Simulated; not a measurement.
## Atomic calculation, with input and output: Ir (charge +3.5)

Ir with charge +3.5 in the configuration [Xe] 4f14 5d5.5 (5d: 3 up, 2.5 down). Computed at this level: scalar-relativistic Kohn-Sham, r2SCAN, spin-polarised, spherical densities, finite nucleus (the in-house radial solver).

## Input file
```
Z 77
configuration [Xe] 4f14 5d3 5d2.5
relativity scalar-relativistic
functional r2scan,r2scan
spin polarised
nucleus finite rms 5.4032 fm
c 137.035999084
```

Energies in input and log are in hartree, lengths in bohr (the nuclear radius in fm).

## Output
```
1s      1   1.0000       -2801.70892260
2s      1   1.0000        -492.33385563
2p      1   3.0000        -427.86539089
3s      1   1.0000        -116.65712650
3p      1   3.0000         -97.71928048
3d      1   5.0000         -76.82035780
4s      1   1.0000         -26.25675915
4p      1   3.0000         -20.01828966
4d      1   5.0000         -12.31278738
4f      1   7.0000          -3.76367389
5s      1   1.0000          -5.11815304
5p      1   3.0000          -3.49337688
5d      1   3.0000          -1.61106484
1s      2   1.0000       -2801.70900985
2s      2   1.0000        -492.33181094
2p      2   3.0000        -427.86380431
3s      2   1.0000        -116.65689958
3p      2   3.0000         -97.71888938
3d      2   5.0000         -76.81916230
4s      2   1.0000         -26.25512007
4p      2   3.0000         -20.01686115
4d      2   5.0000         -12.31105712
4f      2   7.0000          -3.76092740
5s      2   1.0000          -5.10614950
5p      2   3.0000          -3.47801461
5d      2   2.5000          -1.59287997
Etot -17823.22010363594
Ekin 19808.168315461124
Encl -44115.306604221885
Eh 6829.320095928188
Exc -345.4019108033676
err 7.360461188545441e-06
it 11
```

## Orbitals

| orbital | occupation | energy (eV) | ⟨r⟩ (bohr) | outer maximum (bohr) |
| --- | --- | --- | --- | --- |
| 1s down | 1 | −76238.4 | 0.01744 | 0.0108 |
| 1s up | 1 | −76238.4 | 0.01744 | 0.0108 |
| 2s up | 1 | −13397.1 | 0.07360 | 0.0623 |
| 2s down | 1 | −13397.0 | 0.07360 | 0.0623 |
| 2p up | 3 | −11642.8 | 0.06624 | 0.0514 |
| 2p down | 3 | −11642.8 | 0.06624 | 0.0514 |
| 3s up | 1 | −3174.4 | 0.1903 | 0.175 |
| 3s down | 1 | −3174.4 | 0.1903 | 0.175 |
| 3p up | 3 | −2659.1 | 0.1912 | 0.174 |
| 3p down | 3 | −2659.1 | 0.1912 | 0.174 |
| 3d up | 5 | −2090.4 | 0.1733 | 0.142 |
| 3d down | 5 | −2090.4 | 0.1733 | 0.142 |
| 4s up | 1 | −714.483 | 0.4233 | 0.397 |
| 4s down | 1 | −714.438 | 0.4233 | 0.397 |
| 4p up | 3 | −544.725 | 0.4502 | 0.417 |
| 4p down | 3 | −544.687 | 0.4502 | 0.417 |
| 4d up | 5 | −335.048 | 0.4783 | 0.426 |
| 4d down | 5 | −335.001 | 0.4783 | 0.426 |
| 5s up | 1 | −139.272 | 0.9778 | 0.891 |
| 5s down | 1 | −138.945 | 0.9768 | 0.891 |
| 4f up | 7 | −102.415 | 0.5344 | 0.396 |
| 4f down | 7 | −102.340 | 0.5341 | 0.396 |
| 5p up | 3 | −95.060 | 1.122 | 1.00 |
| 5p down | 3 | −94.642 | 1.121 | 1.00 |
| 5d up | 3 | −43.839 | 1.501 | 1.26 |
| 5d down | 2.5 | −43.344 | 1.503 | 1.25 |

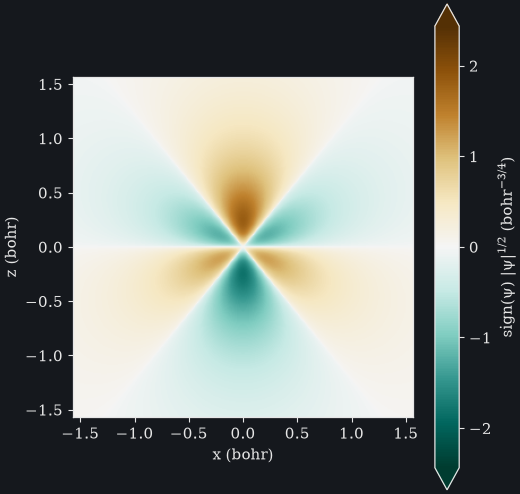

*The 4f(z³) orbital of down spin. The radial function comes from the spherical calculation and is multiplied by a real spherical harmonic; the overall sign is chosen so that the largest lobe of P(r) is positive; at the scalar-relativistic level it is the large component. In the xz plane through the nucleus, the colour gives the signed square root of ψ.*

It has the nodal plane xy and two cones about z and no radial node. The maximum of P² lies at 0.396 bohr, ⟨r⟩ = 0.534 bohr, 90 % of the charge lies within 0.866 bohr, and the eigenvalue is −102.3 eV, with 7 electrons in the shell for this spin.

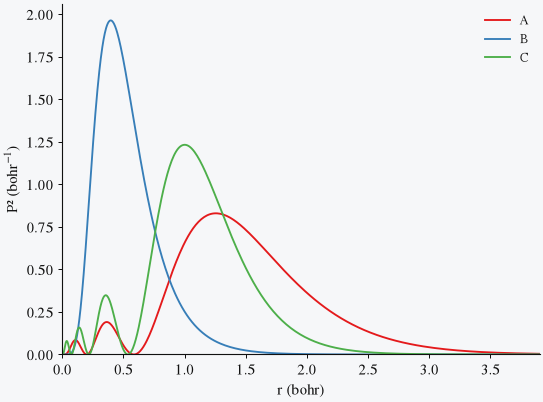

*The radial probability densities P² of 5d up, 5p up and 4f up.*

A is 5d up; B is 4f up; C is 5p up. 4f up: outer maximum at 0.396 bohr, ⟨r⟩ = 0.534 bohr, 0 nodes, eigenvalue −102.4 eV; 5p up: outer maximum at 1.00 bohr, ⟨r⟩ = 1.12 bohr, 3 nodes, eigenvalue −95.1 eV; 5d up: outer maximum at 1.26 bohr, ⟨r⟩ = 1.50 bohr, 2 nodes, eigenvalue −43.8 eV.

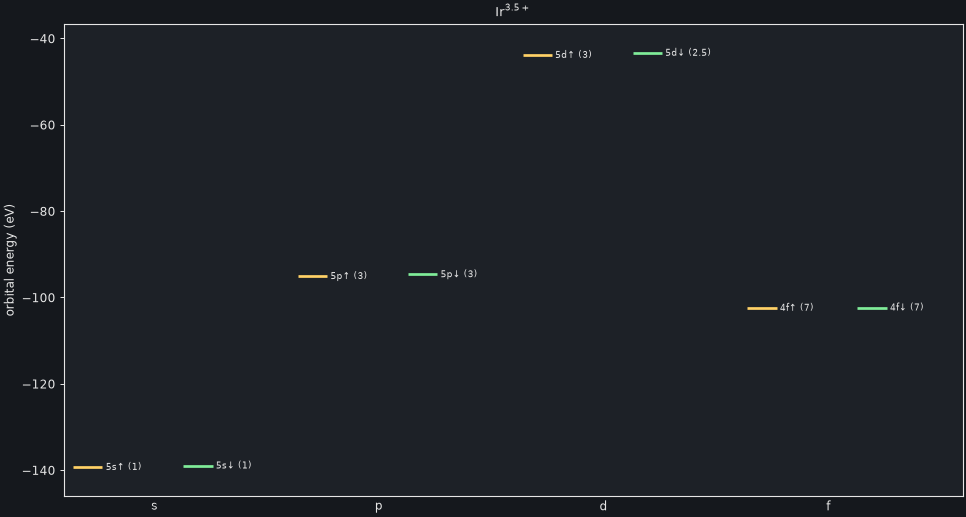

*The outer levels are drawn (occupations in brackets, up spins at the left of each column and down spins at the right).*

The highest occupied level is 5d down at −43.3 eV. The highest 6 occupied levels, from the top down, are 5d down (−43.3 eV), 5d up (−43.8 eV), 5p down (−94.6 eV), 5p up (−95.1 eV), 4f down (−102.3 eV), 4f up (−102.4 eV). The largest exchange splitting (down less up) among the shells drawn in both spins is that of 5d, 0.495 eV.

## Key numbers

- outcome: converged
- total energy: −17823.2201 hartree
- kinetic energy: 19808.1683 hartree
- electron–nucleus energy: −44115.3066 hartree
- Hartree energy: 6829.3201 hartree
- exchange–correlation energy: −345.401911 hartree
- radius at density 0.001 e/bohr³: 3.24 bohr
- SCF iterations: 11
- hardware: 1 CPU thread, shared host
- wall time: 0.7 s
